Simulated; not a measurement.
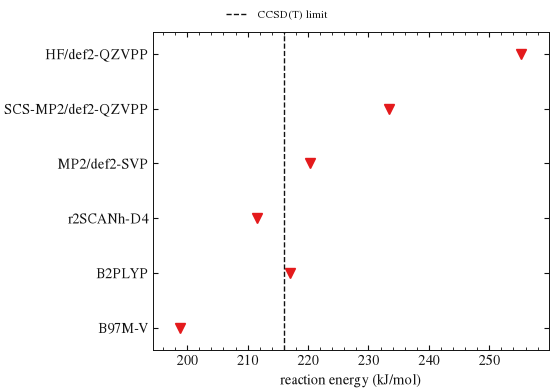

Electronic reaction energy of CH₆OSi₂ (C1[SiH2]O[SiH2]1) → CH₆OSi₂ (O[SiH]1C[SiH2]1) (SMILES in brackets) at several levels (functionals in def2-TZVPP unless a basis is named), isolated molecules at PBE0-D4 triple-zeta geometries, minima by their frequencies, no zero-point or thermal terms. The line is frozen-core CCSD(T) at the basis limit (MP2 extrapolated from triple and quadruple zeta, plus CCSD(T) less MP2 in a smaller set). B2PLYP holds a correlation term that converges slowly with the basis, so part of the distance to the limit is basis error. No dispersion term is added to B2PLYP. The distance of SCS-MP2/def2-QZVPP and MP2/def2-SVP to the limit includes basis error.

**What do zero-point energy and temperature add?**

Zero-point change 0.5 kJ/mol; at 298.15 K and 1 bar the CCSD(T) limit plus thermal terms gives an enthalpy of reaction of 218.9 and a free energy of 212.3 kJ/mol (harmonic PBE0-D4 modes, ideal gas).

**Give the values.**

```tsv
level	kJ/mol	less CCSD(T) limit
HF/def2-QZVPP	255.3	39.2
SCS-MP2/def2-QZVPP	233.4	17.3
MP2/def2-SVP	220.4	4.3
r2SCANh-D4	211.6	−4.5
B2PLYP	217.0	1.0
B97M-V	198.9	−17.2
CCSD(T) limit	216.1	0.0
```
